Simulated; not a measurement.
A series of calculations on BNH$_{6}$

### Relaxation

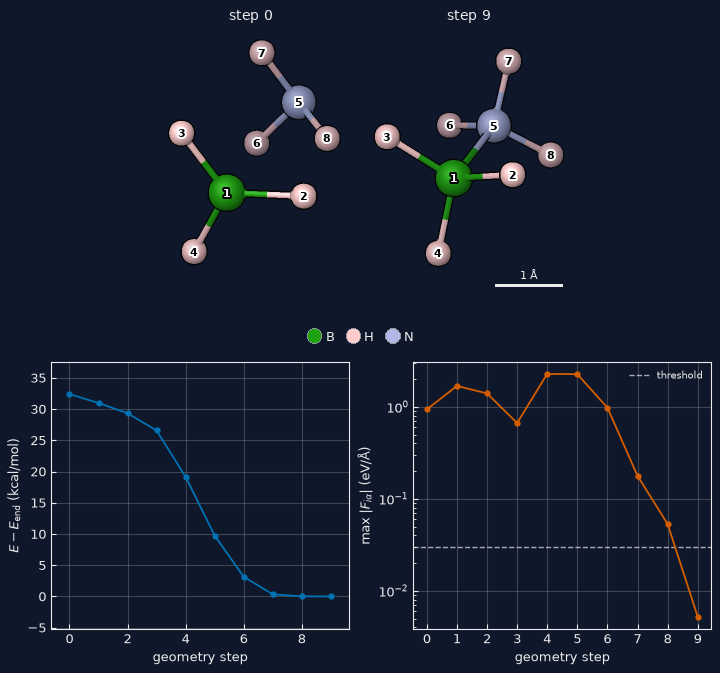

First and last geometry of a relaxation of BNH₆, with the history of the run. A ball-and-stick model, seen from a free direction.

The run was meant to prepare an end point of a later path (reaction) calculation, from a guessed geometry; whether the relaxed structure still is that end point isn't judged here.

The calculation used an electronic-structure code, RKS r2SCAN-D4/def2-SVP. Settings: no spin polarisation; force threshold 0.03 eV/Å; at most 50 steps.

Question: Read the history and describe the run.

Answer: It converged. After 9 geometry steps the energy has fallen by 32.4 kcal/mol. The largest force component goes from 0.94 to 0.0052 eV/Å. N5 moves most after the best rigid fit: 0.71 Å. Largest moves by element: N 0.71 Å, H 0.66 Å, B 0.39 Å. Among the contacts that change: B1–N5 2.735 → 1.645 Å, B1–H2 1.197 → 1.224 Å, N5–H8 1.041 → 1.022 Å, B1–H3 1.205 → 1.224 Å. New bonds form, among them: B1–N5 (2.74 → 1.65 Å). Among the angles between lasting bonds that change: H3–B1–H4 120.6° → 113.4°, H2–B1–H3 119.8° → 113.4°. Cost: 17 s on 1 thread of Arm Neoverse V2, with other jobs on the host, peak memory 0.11 GiB.

### Relaxation

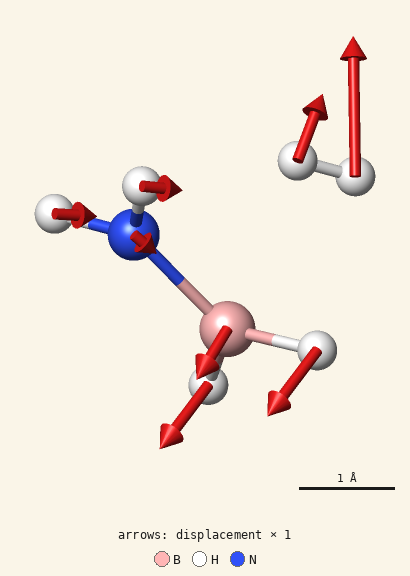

This is a relaxation of BNH₆. The starting structure is drawn; red arrows show the displacements, at their true length. The two geometries are superimposed by the best rigid fit.

A ball-and-stick model, seen at a tilt.

The run was meant to prepare an end point of a later path (reaction) calculation, from a guessed geometry; whether the relaxed structure still is that end point isn't judged here.

These are results of RKS r2SCAN-D4/def2-SVP, not measurements. (no spin polarisation; force threshold 0.03 eV/Å; at most 50 steps)

What happened in the run?

The energy falls by 35.8 kJ/mol in 18 accepted moves (21 points after the start). Largest force component: 2.5 eV/Å at the start, 0.028 eV/Å at the end. The line search rejected the trial steps at points 7, 11, 18 of the run, counted from 0. The forces were under the threshold at step 13 (counted from 0), but the run went on from there. The atom that moves furthest after the best rigid fit is an H atom (1.51 Å). By element the largest moves are H 1.51 Å, B 0.70 Å, N 0.33 Å. Some distances before and after: B–N 1.467 → 1.392 Å, H–H 0.718 → 0.760 Å. The run took 33 s on 1 thread of Arm Neoverse V2 (shared host), peak memory 0.11 GiB.

### Path

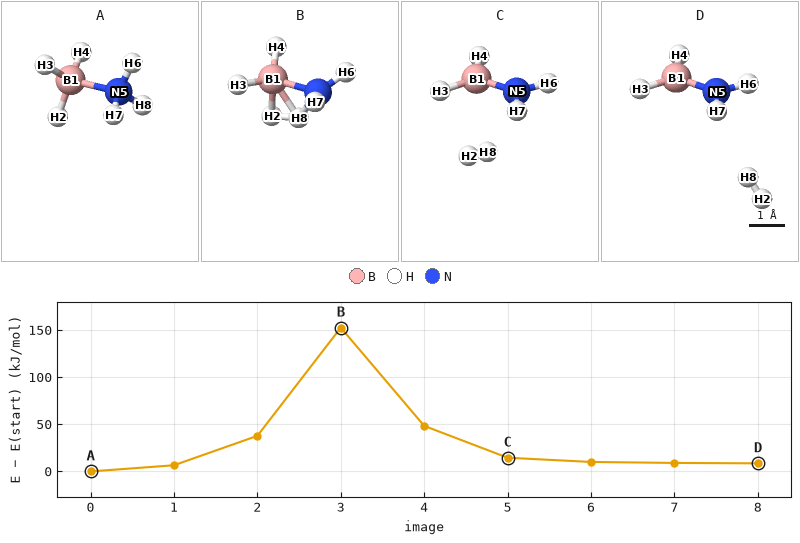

NEB run on BNH6. Images are numbered from 0 (start) to 8 (end). Frames A to D are images 0, 3, 5, 8. Style: ball-and-stick. Shown at a tilt.

Theory: RKS r2SCAN-D4/def2-SVP. Run with 7 movable images; climbing image; force threshold 0.05 eV/Å; iteration limit 60; starting path through a guess of the saddle point.

Q: Describe the mechanism and the energy profile.

A: The highest point, image 3, lies 152.6 kJ/mol above the start and 144.0 kJ/mol above the end; the end is at +8.6 kJ/mol relative to the start. Breaking: B1–H2 (1.22 → 1.38 at the top → 4.35 Å), N5–H8 (1.02 → 1.41 at the top → 2.83 Å). Forming: H2–H8 (2.57 → 0.99 at the top → 0.76 Å). The band converged in 16 iterations. The largest component of the band force went from 7.2 to 0.017 eV/Å. The climbing image converged on the top of the path. Its vibrational analysis gives one imaginary mode (1249i cm⁻¹), as a transition state must have.

Cost: 2.9 min on 1 thread of Arm Neoverse V2, with other jobs on the host, peak memory 0.11 GiB.
